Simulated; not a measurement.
**Electron–phonon scattering in CaSnGe in the AlB2 type**

Aim: how strongly do electrons couple to phonons in CaSnGe in the AlB2 type, and what resistivity does that give?

Method: DFT PBE, scalar-relativistic, plane waves, PAW; PAW set soft_1.

The structure was built from a prototype and need not be the compound's stable phase.

## 1. The starting structure

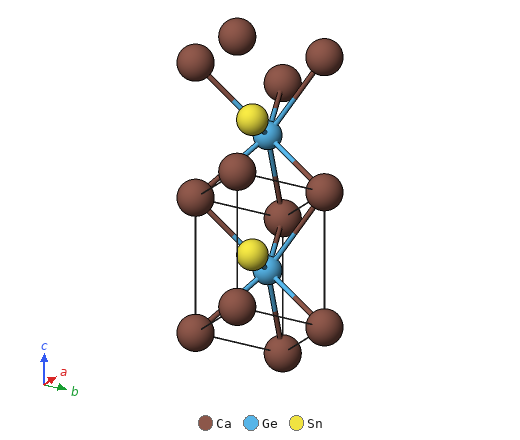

The starting structure, seen from a free direction (calcium brown, germanium blue, tin yellow). 1×1×2 cells are drawn. Bonds to atoms that aren't drawn are left out. Some periodic images of atoms are drawn too.

## 2. Relaxation

The structure is brought to rest under this functional.

input.yaml

```yaml
crystal:
  lattice:
    - [4.67709, 0.0, 0.0]
    - [-2.33855, 4.05048, 0.0]
    - [0.0, 0.0, 4.91095]
  atoms:
    - { symbol: Ca, position: [0.0, 0.0, 0.0] }
    - { symbol: Ge, position: [0.33333333, 0.66666667, 0.5] }
    - { symbol: Sn, position: [0.66666667, 0.33333333, 0.5] }
kpoints:
  mp_grid: { grid: [9, 9, 6] }
hamiltonian:
  xc: pbe
  pseudopotentials: { kind: paw, paw: { folder: soft_1 } }
scf:
  occupations: { method: gaussian, width: 0.1 }
output:
  forces: true
  stress: true
  eigenvalues: true
relax:
  adjacent_minimum: "off"
  f_tol: 0.005
  max_steps: 80
  cell: { stress_tol: 0.05 }
```

The run is started by

```console
$ dft run input.yaml --threads 4 --pin off --max-ram 12288MiB --backend cpu --events-out ev --progress --plain --runs-dir out
```

Numbers of over 12 decimals in the logs are rounded to 6 here.

Log:

```text
Engine: dft, aarch64-unknown-linux-gnu
Pseudopotentials: kind: paw
Pseudopotential: Ca, paw, valence charge 10, recommended cutoff 420 eV (normal), soft_1/Ca.paw
Pseudopotential: Ge, paw, valence charge 14, recommended cutoff 420 eV (normal), soft_1/Ge.paw
Pseudopotential: Sn, paw, valence charge 14, recommended cutoff 420 eV (normal), soft_1/Sn.paw
Functional definition: PBE
  parameter kappa = 0.804
  parameter beta = 0.066725
  exchange = pbe_x(kappa = kappa, mu = beta*pi^2/3)
  correlation = pbe_c(beta = beta)
Crystal: 3 atoms, lattice volume = 93.035 Å³
Basis set: ecut = 420 eV, 1847 PW (Γ), exchange–correlation on 64×64×72 points (8 copies of the dense FFT grid, shifted against one another)
Bands: 23, of which v1, the nominal top of the filled ones, is band 19 counted from 1 (18 counted from 0)
Symmetry: 12 space group operations
Space group: P-6m2 (ITA 187), of the structure as read, at distance tolerance 4.5e-5 Å
k-points: 48 of 486 (time reversal used)
Non-local potential: Ca, projectors of the file, l = 0: 3, l = 1: 2, l = 2: 2
Non-local potential: Ge, projectors of the file, l = 0: 2, l = 1: 2, l = 2: 3, l = 3: 1
Non-local potential: Sn, projectors of the file, l = 0: 2, l = 1: 2, l = 2: 2, l = 3: 1
PAW form: soft (Blöchl's): semilocal exchange-correlation on the pseudo side does not see the compensation charge
PAW one-centre angular grid: Ca, 110 points (default); XC on 64 Gauss nodes
PAW one-centre angular grid: Ge, 590 points (default); XC on 64 Gauss nodes
PAW one-centre angular grid: Sn, 590 points (default); XC on 64 Gauss nodes
Initial density: superposition of atomic densities (chi_scale 0.1, normalization cell, long waves kept (reshape's long-wave potential 0.00 eV rms))
Initial wavefunctions: pseudopotential atomic-orbital guess
Functional: x = pbe(κ = 0.804, μ = 0.219515), c = pbe(β = 0.066725)
SCF iter   1: F=—  HF=-12137.647694 eV  |F-HF|=—  |Δ(HF+E_count)|=         —  Δρ=3.89e-2  dr2=3.11e0  ethr=3.10e-3  ⟨swp⟩=7.9  Hψ=5961  notcnv=0
preconditioner: auto → Kerker (q_TF=auto, 2.350 Å⁻¹)  [metal: Δε(μ)=0.032 eV  Ē_g=5.192 eV  σ=0.100 eV  W_gap=0.18  n_scr=20 (ndim 8)  ℏωp=12.2 eV  f_vac=0.000  D(μ)=2.36/eV (n_scr^D=20)]
SCF iter   2: F=—  HF=-12136.937709 eV  |F-HF|=—  |Δ(HF+E_count)|=   7.10e-1  Δρ=1.56e-2  dr2=4.29e-1  ethr=3.10e-3  ⟨swp⟩=3.1  Hψ=2676  notcnv=0  defer=1
SCF iter   3: F=—  HF=-12136.834244 eV  |F-HF|=—  |Δ(HF+E_count)|=   1.03e-1  Δρ=6.35e-3  dr2=5.60e-2  ethr=1.13e-3  ⟨swp⟩=4.0  Hψ=2202  notcnv=0  defer=1
SCF iter   4: F=—  HF=-12136.824299 eV  |F-HF|=—  |Δ(HF+E_count)|=   9.94e-3  Δρ=2.01e-3  dr2=3.98e-3  ethr=1.47e-4  ⟨swp⟩=2.5  Hψ=2265  notcnv=0  defer=1
SCF iter   5: F=—  HF=-12136.823911 eV  |F-HF|=—  |Δ(HF+E_count)|=   3.88e-4  Δρ=8.03e-4  dr2=9.07e-4  ethr=1.05e-5  ⟨swp⟩=2.0  Hψ=2035  notcnv=0  defer=1
SCF iter   6: F=—  HF=-12136.824037 eV  |F-HF|=—  |Δ(HF+E_count)|=   1.26e-4  Δρ=2.17e-4  dr2=8.93e-5  ethr=2.39e-6  ⟨swp⟩=2.0  Hψ=2089  notcnv=0  defer=1
SCF iter   7: F=—  HF=-12136.824052 eV  |F-HF|=—  |Δ(HF+E_count)|=   1.48e-5  Δρ=5.45e-5  dr2=4.43e-6  ethr=2.35e-7  ⟨swp⟩=2.1  Hψ=1851  notcnv=0  defer=1
SCF iter   8: F=—  HF=-12136.824052 eV  |F-HF|=—  |Δ(HF+E_count)|=   3.56e-7  Δρ=1.80e-5  dr2=5.99e-7  ethr=1.17e-8  ⟨swp⟩=3.0  Hψ=2015  notcnv=0  defer=1
SCF iter   9: F=-12136.824052 eV  HF=-12136.824052 eV  |F-HF|=3.04e-8  |Δ(HF+E_count)|=   2.65e-8  Δρ=6.15e-6  dr2=7.18e-8  ethr=2.63e-10  ⟨swp⟩=8.0  Hψ=5473  notcnv=0
SCF 1 converged in 9 iterations: F = -12136.824052 eV  dr2 = 7.18e-8
  greatest PAW one-centre occupation: 0.998 electrons in one spin orbital (limit 2), on the Ge atom at site 1 (counted from 0), in its partial waves of l = 2
relax step   1: F+E_penalty+E_count = -12136.82405225 eV  Δ(F+E_penalty+E_count) = +0.000e0 eV  max|allowed force component| = 2.621e-17 eV/Å  Δτ_max = 0.0000 Å  P = -1.738 GPa  Ω = 93.035 Å³  (9 SCF iters, dr2 threshold 1.00e-7 eV, accepted)
Crystal: 3 atoms, lattice volume = 89.838 Å³
Basis set: ecut = 420 eV, 1773 PW (Γ), exchange–correlation on 64×64×72 points (8 copies of the dense FFT grid, shifted against one another)
Initial density: handed on by an earlier stage of this run
Initial wavefunctions: those handed on with the density
iter 1 solved again at ethr=2.63e-5 eV; its pass at ethr=3.10e-3 eV (dr2=9.99e-3 eV) is discarded
SCF iter   1: F=—  HF=-12136.975534 eV  |F-HF|=—  |Δ(HF+E_count)|=         —  Δρ=2.18e-3  dr2=1.04e-2  ethr=2.63e-5  ⟨swp⟩=2.5  Hψ=7154  notcnv=0
preconditioner: auto → Kerker (q_TF=auto, 2.364 Å⁻¹)  [metal: Δε(μ)=0.045 eV  Ē_g=6.214 eV  σ=0.100 eV  W_gap=0.25  n_scr=20 (ndim 8)  ℏωp=12.4 eV  f_vac=0.000  D(μ)=2.59/eV (n_scr^D=20)]
SCF iter   2: F=—  HF=-12136.973605 eV  |F-HF|=—  |Δ(HF+E_count)|=   1.93e-3  Δρ=1.34e-3  dr2=4.00e-3  ethr=2.63e-5  ⟨swp⟩=1.9  Hψ=1176  notcnv=0
SCF iter   3: F=—  HF=-12136.972504 eV  |F-HF|=—  |Δ(HF+E_count)|=   1.10e-3  Δρ=4.16e-4  dr2=2.86e-4  ethr=1.05e-5  ⟨swp⟩=2.0  Hψ=1968  notcnv=0
SCF iter   4: F=—  HF=-12136.972306 eV  |F-HF|=—  |Δ(HF+E_count)|=   1.99e-4  Δρ=1.56e-4  dr2=3.72e-5  ethr=7.53e-7  ⟨swp⟩=2.0  Hψ=1973  notcnv=0
SCF iter   5: F=—  HF=-12136.972302 eV  |F-HF|=—  |Δ(HF+E_count)|=   3.97e-6  Δρ=6.08e-5  dr2=4.09e-6  ethr=9.79e-8  ⟨swp⟩=2.0  Hψ=1344  notcnv=0
SCF iter   6: F=—  HF=-12136.972303 eV  |F-HF|=—  |Δ(HF+E_count)|=   1.10e-6  Δρ=1.58e-5  dr2=3.44e-7  ethr=1.08e-8  ⟨swp⟩=2.0  Hψ=1970  notcnv=0
SCF iter   7: F=-12136.972303 eV  HF=-12136.972303 eV  |F-HF|=2.38e-9  |Δ(HF+E_count)|=   1.12e-7  Δρ=5.61e-6  dr2=4.29e-8  ethr=7.89e-10  ⟨swp⟩=6.6  Hψ=4604  notcnv=0
SCF 2 converged in 7 iterations: F = -12136.972303 eV  dr2 = 4.29e-8
relax step   2: F+E_penalty+E_count = -12136.97230303 eV  Δ(F+E_penalty+E_count) = -1.483e-1 eV  max|allowed force component| = 4.703e-17 eV/Å  Δτ_max = 0.0000 Å  P = -1.543 GPa  Ω = 89.838 Å³  energy of the carried Pulay correction = +1.848e-4 eV  (7 SCF iters, dr2 threshold 3.00e-7 eV, accepted)
Crystal: 3 atoms, lattice volume = 85.280 Å³
Basis set: ecut = 420 eV, 1665 PW (Γ), exchange–correlation on 64×64×72 points (8 copies of the dense FFT grid, shifted against one another)
iter 1 solved again at ethr=4.49e-5 eV; its pass at ethr=3.10e-3 eV (dr2=1.71e-2 eV) is discarded
SCF iter   1: F=—  HF=-12137.075544 eV  |F-HF|=—  |Δ(HF+E_count)|=         —  Δρ=2.69e-3  dr2=1.78e-2  ethr=4.49e-5  ⟨swp⟩=2.0  Hψ=6523  notcnv=0
preconditioner: auto → Kerker (q_TF=auto, 2.384 Å⁻¹)  [metal: Δε(μ)=0.067 eV  Ē_g=6.327 eV  σ=0.100 eV  W_gap=0.36  n_scr=20 (ndim 8)  ℏωp=12.7 eV  f_vac=0.000  D(μ)=2.20/eV (n_scr^D=20)]
[...]
SCF iter   7: F=-12137.069577 eV  HF=-12137.069577 eV  |F-HF|=9.95e-9  |Δ(HF+E_count)|=   1.04e-7  Δρ=5.89e-6  dr2=4.62e-8  ethr=7.89e-10  ⟨swp⟩=6.6  Hψ=4853  notcnv=0
SCF 3 converged in 7 iterations: F = -12137.069577 eV  dr2 = 4.62e-8
relax step   3: F+E_penalty+E_count = -12137.06957676 eV  Δ(F+E_penalty+E_count) = -9.727e-2 eV  max|allowed force component| = 3.531e-16 eV/Å  Δτ_max = 0.0000 Å  P = -0.523 GPa  Ω = 85.280 Å³  energy of the carried Pulay correction = +4.682e-4 eV  (7 SCF iters, dr2 threshold 3.00e-7 eV, accepted)
[... from here on, the SCF cycles and remarks between the steps are left out ...]
relax step   4: F+E_penalty+E_count = -12137.10512785 eV  Δ(F+E_penalty+E_count) = -3.555e-2 eV  max|allowed force component| = 5.243e-17 eV/Å  Δτ_max = 0.0000 Å  P = +0.274 GPa  Ω = 82.043 Å³  energy of the carried Pulay correction = +6.743e-4 eV  (6 SCF iters, dr2 threshold 3.00e-7 eV, accepted)
relax step   5: F+E_penalty+E_count = -12137.10651850 eV  Δ(F+E_penalty+E_count) = -1.391e-3 eV  max|allowed force component| = 7.479e-17 eV/Å  Δτ_max = 0.0000 Å  P = -0.025 GPa  Ω = 82.525 Å³  energy of the carried Pulay correction = +6.392e-4 eV  (5 SCF iters, dr2 threshold 3.00e-7 eV, accepted)
relax step   6: F+E_penalty+E_count = -12137.10690439 eV  Δ(F+E_penalty+E_count) = -3.859e-4 eV  max|allowed force component| = 4.240e-16 eV/Å  Δτ_max = 0.0000 Å  P = +0.011 GPa  Ω = 82.372 Å³  energy of the carried Pulay correction = +6.484e-4 eV  (6 SCF iters, dr2 threshold 4.25e-8 eV, accepted)
relax step   7: F+E_penalty+E_count = -12137.11729300 eV  Δ(F+E_penalty+E_count) = -1.039e-2 eV  max|allowed force component| = 5.274e-16 eV/Å  Δτ_max = 0.0000 Å  P = -0.406 GPa  Ω = 81.081 Å³  energy of the carried Pulay correction = +7.227e-4 eV  (8 SCF iters, dr2 threshold 2.62e-8 eV, accepted)
relax step   8: F+E_penalty+E_count = -12137.09370328 eV  Δ(F+E_penalty+E_count) = +2.359e-2 eV  max|allowed force component| = 2.020e-16 eV/Å  Δτ_max = 0.0000 Å  P = -0.215 GPa  Ω = 78.889 Å³  energy of the carried Pulay correction = +8.636e-4 eV  (7 SCF iters, dr2 threshold 3.00e-7 eV, rejected (line search))
relax step   9: F+E_penalty+E_count = -12137.12092554 eV  Δ(F+E_penalty+E_count) = -3.633e-3 eV  max|allowed force component| = 7.401e-17 eV/Å  Δτ_max = 0.0000 Å  P = +0.008 GPa  Ω = 79.604 Å³  energy of the carried Pulay correction = +8.225e-4 eV  (10 SCF iters, accepted)
relax step  10: F+E_penalty+E_count = -12137.12116449 eV  Δ(F+E_penalty+E_count) = -2.389e-4 eV  max|allowed force component| = 1.511e-16 eV/Å  Δτ_max = 0.0000 Å  P = +0.028 GPa  Ω = 79.727 Å³  energy of the carried Pulay correction = +8.149e-4 eV  (5 SCF iters, dr2 threshold 9.08e-8 eV, accepted)
Basis set: ecut = 420 eV, 1555 PW (Γ), exchange–correlation on 72×72×54 points (8 copies of the dense FFT grid, shifted against one another)
Initial wavefunctions: pseudopotential atomic-orbital guess (no wavefunctions were taken with the density)
iter 1 solved again at ethr=6.10e-7 eV; its pass at ethr=3.10e-3 eV (dr2=2.32e-4 eV) is discarded
SCF iter   1: F=—  HF=-12137.121026 eV  |F-HF|=—  |Δ(HF+E_count)|=         —  Δρ=1.21e-4  dr2=4.86e-7  ethr=6.10e-7  ⟨swp⟩=3.0  Hψ=8237  notcnv=0
eigensolver tolerance schedule: the retry pair's looser diagonalisation over-reported the residual by 476.08 of it (diagonalisation noise at 0.10 of the residual, at the tolerance the schedule requests for it); recorded, not acted on — ethr = c·dr2/N_el stays at c = 1.0e-1
preconditioner: auto → Kerker (q_TF=auto, 2.411 Å⁻¹)  [metal: Δε(μ)=0.024 eV  Ē_g=19.715 eV  σ=0.100 eV  W_gap=0.13  n_scr=20 (ndim 8)  ℏωp=25.0 eV  f_vac=0.000  D(μ)=1.76/eV (n_scr^D=8)]
SCF iter   2: F=—  HF=-12137.121070 eV  |F-HF|=—  |Δ(HF+E_count)|=   4.45e-5  Δρ=6.26e-5  dr2=1.74e-7  ethr=1.28e-9  ⟨swp⟩=2.0  Hψ=1971  notcnv=0
SCF iter   3: F=—  HF=-12137.121085 eV  |F-HF|=—  |Δ(HF+E_count)|=   1.44e-5  Δρ=1.44e-5  dr2=1.12e-8  ethr=4.57e-10  ⟨swp⟩=2.0  Hψ=1966  notcnv=0
SCF iter   4: F=—  HF=-12137.121085 eV  |F-HF|=—  |Δ(HF+E_count)|=   7.38e-7  Δρ=1.71e-6  dr2=9.22e-10  ethr=2.94e-11  ⟨swp⟩=2.0  Hψ=1966  notcnv=0
SCF iter   5: F=—  HF=-12137.121085 eV  |F-HF|=—  |Δ(HF+E_count)|=   7.61e-9  Δρ=2.52e-7  dr2=6.14e-11  ethr=2.43e-12  ⟨swp⟩=2.0  Hψ=1966  notcnv=0
SCF iter   6: F=-12137.121085 eV  HF=-12137.121085 eV  |F-HF|=0.00e0  |Δ(HF+E_count)|=  1.46e-11  Δρ=6.26e-8  dr2=6.08e-12  ethr=1.00e-12  ⟨swp⟩=6.1  Hψ=4581  notcnv=0
SCF 11 converged in 6 iterations: F = -12137.121085 eV  dr2 = 6.08e-12
relax step  11: F+E_penalty+E_count = -12137.12108537 eV  Δ(F+E_penalty+E_count) = +7.912e-5 eV  max|allowed force component| = 1.758e-16 eV/Å  Δτ_max = 0.0000 Å  P = +0.027 GPa  Ω = 79.727 Å³  stress off target by 4.55e-2 GPa  SCF on the basis re-selected at this cell (its energy is not comparable with the rows above)  (6 SCF iters)
basis re-selected at this cell: Δ(F+E_penalty+E_count) = +7.912e-5 eV, ΔP = -0.001 GPa vs the last step (what re-selecting the basis moved, of the pressure what is left beyond the Pulay correction that the steps carried, after the strain that the cell walked since its last selection, with what the two solves' SCF thresholds leave and, on support functions, any second-order correction that the steps lacked; it is no measure of the basis error at this ecutwfc). The dense FFT grid was sized anew with the basis: this SCF ran on 36×36×27 points, the steps before it on 32×32×36, so part of this shift can come from that change (see relax.cell in the input reference). [rest of the remark cut]
SCF converged after 6 iterations
Free energy (F): -12137.121085 eV
Harris-Foulkes:  -12137.121085 eV  (|F-HF|=0.00e0)
Internal energy: -12137.112275 eV  (E = F + TS)
E sigma→0 (E₀):  -12137.116680 eV
Entropy (-TS):   -0.008811 eV (-2.937 meV/atom)
Fermi energy:    8.981603 eV
--- Per-component energies (eV) ---
  E_band       = -377.516503
  E_kinetic    = 513.171928
  E_local      = -4038.537986  (includes V_loc(G=0)·N_el)
  E_nonlocal   = 449.352984
  E_hartree    = 1841.463345
  E_xc         = -325.537135
  E_vxc        = -304.124473  (∫ρ·V_xc dr)
  E_paw        = -7244.082221  (= ΣΔE_a)
  E_vpaw       = -680.305951  (= ΣTr[D̂ρ^β])
  E_aug_tail   = 0.000304  (compensation charges beyond the density's cutoff)
  E_ewald      = -3332.943494
  E_smearing   = -0.008811  (= −TS)
  E_closure    = -0.000000  (closes the sum)
  Σ components = -12137.121085   (vs F -12137.121085, Δ=0.00e0)
--- Forces (eV/Å), atoms counted from 1 ---
  atom   1  Ca     0.00000000     0.00000000     0.00000000
  atom   2  Ge     0.00000000    -0.00000000     0.00000000
  atom   3  Sn    -0.00000000     0.00000000     0.00000000
  max |Σ_I F_I| component: 1.39e-16 eV/Å
--- Stress (GPa, compression-positive) ---
        0.045467       0.000000       0.000000
        0.000000       0.045467       0.000000
        0.000000       0.000000      -0.010693
  P = ⅓ Tr σ = 0.0267 GPa (0.267 kbar)
--- Band table (eV; the first three rows and the last of 48) ---
  k-point 0: bands = [... 15 lower, 4.8907, 6.5782, 6.5782, 9.2846, 9.8521, 9.9480, 9.9480, 12.3078]
  k-point 1: bands = [... 15 lower, 5.0677, 6.7864, 6.7864, 7.4596, 9.6878, 9.6878, 10.6007, 12.7770]
  k-point 2: bands = [... 15 lower, 5.2702, 5.7783, 7.3101, 7.3101, 9.2976, 9.2976, 11.1427, 11.6579]
  k-point 47: bands = [... 15 lower, 1.8170, 5.5690, 6.6622, 6.8268, 10.4543, 10.4976, 10.7756, 12.6583]
--- Relaxed structure (10 steps of the walk, 9 accepted, 1 SCFs on fresh bases) ---
  F+E_penalty+E_count = -12137.12108537 eV   max|allowed force component| = 1.758e-16 eV/Å   (the final SCF, on the basis selected at the relaxed cell)
  cell:  # Å, volume = 79.7271 Å³
    - [4.894507, 3.0209430870603035e-6, 0.0]
    - [-2.447256, 4.238766, 0.0]
    - [0.0, 0.0, 3.842883]
  atoms:
    - { symbol: Ca, position: [0, 0, 0.0] }
    - { symbol: Ge, position: [0.333333, 0.666667, 0.500000] }
    - { symbol: Sn, position: [0.666667, 0.333333, 0.500000] }
```

Wall time 30 s (4 threads of Arm Neoverse V2, shared host); peak memory 0.49 GiB; 1.9 min of CPU time.

The steps of the relaxation:

```csv
step,energy less that of the first step (eV),largest force component (eV/Å),pressure (GPa),volume (Å³)
1,0.0000,0.0000,-1.74,93.04
2,-0.1483,0.0000,-1.54,89.84
3,-0.2455,0.0000,-0.52,85.28
4,-0.2811,0.0000,0.27,82.04
5,-0.2825,0.0000,-0.02,82.52
6,-0.2829,0.0000,0.01,82.37
7,-0.2932,0.0000,-0.41,81.08
8,-0.2697,0.0000,-0.22,78.89
9,-0.2969,0.0000,0.01,79.60
10,-0.2971,0.0000,0.03,79.73
11*,-0.2970,0.0000,0.03,79.73
```

Relaxation steps marked * repeat the geometry before them on a plane-wave basis chosen anew for their cell, so energy and pressure can jump there. Relaxation step 8 was tried and not accepted.

Forces are held to the 12 operations that the run works with; a distortion that breaks them can't arise in this run.

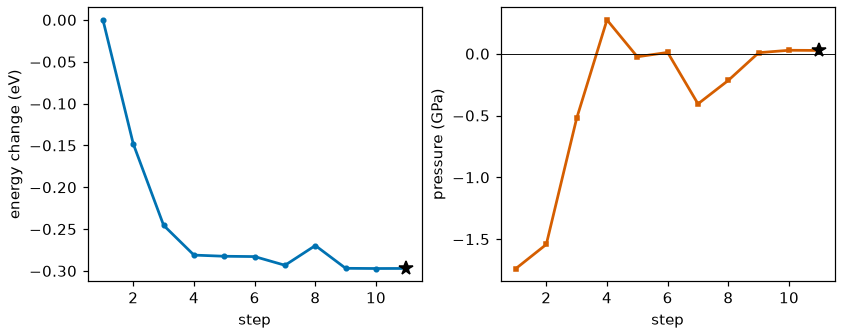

Energy and pressure along the relaxation. Stars mark steps on a basis chosen anew.

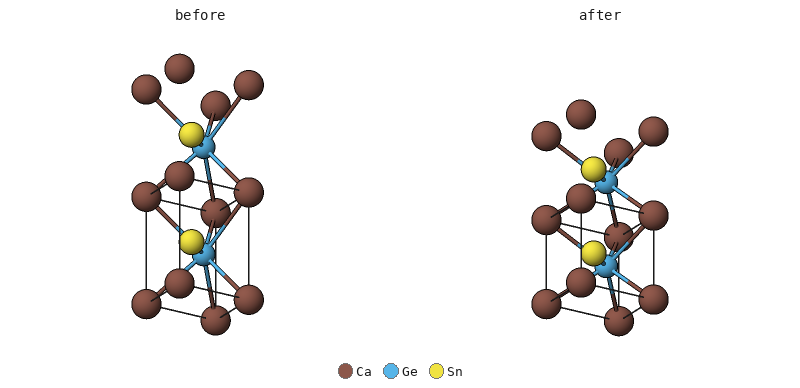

Before and after, at one scale. Bonds to atoms that aren't drawn are left out.

```csv
cell as run,before,after,change
a (Å),4.677,4.895,+4.6 %
b (Å),4.677,4.895,+4.6 %
c (Å),4.911,3.843,-21.7 %
volume (Å³/atom),31.01,26.58,-14.3 %
```

The relaxed structure:

```cif
data_structure
_symmetry_space_group_name_H-M 'P 1'
_symmetry_Int_Tables_number 1
_cell_length_a 4.8945
_cell_length_b 4.8945
_cell_length_c 3.8429
_cell_angle_alpha 90.000
_cell_angle_beta 90.000
_cell_angle_gamma 120.000
_cell_volume 79.73
loop_
_atom_site_label
_atom_site_type_symbol
_atom_site_fract_x
_atom_site_fract_y
_atom_site_fract_z
_atom_site_occupancy
Ca1 Ca 0.00000 0.00000 0.00000 1
Ge2 Ge 0.33333 0.66667 0.50000 1
Sn3 Sn 0.66667 0.33333 0.50000 1
```

This step gave:

- pressure: 0.02675 GPa
- volume per atom: 26.58 Å³/atom
- metallic on mesh: yes
- gap on the k-mesh: 0 eV

The largest force is now zero by symmetry and the largest stress component 0.045 GPa.

## 3. Relaxing cell and atoms

The cell moved far, so the relaxation is started again from the new cell to confirm it.

input.yaml, the sections that differ from step 2:

```yaml
crystal:
  lattice:
    - [4.8945070701, 3.0209e-06, 0.0]
    - [-2.4472561513, 4.2387659512, 0.0]
    - [0.0, 0.0, 3.842883298]
  atoms:
    - { symbol: Ca, position: [0.0, 0.0, 0.0] }
    - { symbol: Ge, position: [0.3333333333, 0.6666666667, 0.5] }
    - { symbol: Sn, position: [0.6666666667, 0.3333333333, 0.5] }
kpoints:
  mp_grid: { grid: [9, 9, 8] }
# hamiltonian, scf, output, relax: as in step 2
```

Log:

```text
[the first part of the log is left out]
  E_vxc        = -303.964778  (∫ρ·V_xc dr)
  E_paw        = -7244.847077  (= ΣΔE_a)
  E_vpaw       = -681.660846  (= ΣTr[D̂ρ^β])
  E_aug_tail   = 0.000304  (compensation charges beyond the density's cutoff)
  E_ewald      = -3255.324148
  E_smearing   = -0.007156  (= −TS)
  E_closure    = -0.000000  (closes the sum)
  Σ components = -12137.104919   (vs F -12137.104919, Δ=0.00e0)
[...]
--- Stress (GPa, compression-positive) ---
        0.025487      -0.000000       0.000000
       -0.000000       0.025487       0.000000
        0.000000       0.000000       0.005812
  P = ⅓ Tr σ = 0.0189 GPa (0.189 kbar)
--- Band table (eV; the first three rows and the last of 60) ---
[...]
--- Relaxed structure (7 steps of the walk, 7 accepted, 1 SCFs on fresh bases) ---
[...]
cell:  # Å, volume = 82.2979 Å³
    - [4.751843, 2.932889133794234e-6, 0.0]
    - [-2.375924, 4.115216, 0.0]
    - [0.0, 0.0, 4.208564]
  atoms:
    - { symbol: Ca, position: [0, 0, 0.0] }
    - { symbol: Ge, position: [0.333333, 0.666667, 0.5] }
    - { symbol: Sn, position: [0.666667, 0.333333, 0.5] }
```

The job ended after 24 s (4 threads; peak memory 0.47 GiB).

Step by step:

```csv
step,energy less that of the first step (eV),largest force component (eV/Å),pressure (GPa),volume (Å³)
1,0.0000,0.0000,0.11,79.73
2,-0.0039,0.0000,0.05,80.17
3,-0.0117,0.0000,0.10,81.45
4,-0.0150,0.0000,-0.16,82.98
5,-0.0153,0.0000,-0.02,82.09
6,-0.0168,0.0000,-0.01,82.28
7,-0.0168,0.0000,0.01,82.30
8,-0.0172,0.0000,0.02,82.30
```

The log counts 1 steps on a newly chosen plane-wave basis, not all of them marked here; energy and pressure can jump at such steps.

```csv
"conventional cell, symmetrised",before,after,change
a (Å),4.895,4.752,-2.9 %
b (Å),4.895,4.752,-2.9 %
c (Å),3.843,4.209,+9.5 %
volume (Å³/atom),26.58,27.43,+3.2 %
```

The relaxed structure:

```xyz
3
Lattice="4.7518 0.0000 0.0000 -2.3759 4.1152 0.0000 0.0000 0.0000 4.2086" Properties=species:S:1:pos:R:3 pbc="T T T"
Ca    0.0000    0.0000    0.0000
Ge    0.0000    2.7435    2.1043
Sn    2.3759    1.3717    2.1043
```

Numbers from this step:

| Property | Result |
| --- | --- |
| pressure | 0.01893 GPa |
| volume per atom | 27.43 Å³/atom |

The largest force is now zero by symmetry and the largest stress component 0.025 GPa.

(Continued in part 2 of 4.)

[Logs are printed without paths, hosts, clocks, repeated set-up lines and the standing remarks that a program may print on its own settings, such as how far it seeks lower states.]

[Hosts, paths, dates, database ids (printed as entryN), source tags and the programs' standing remarks are cut or masked in the printed files.]
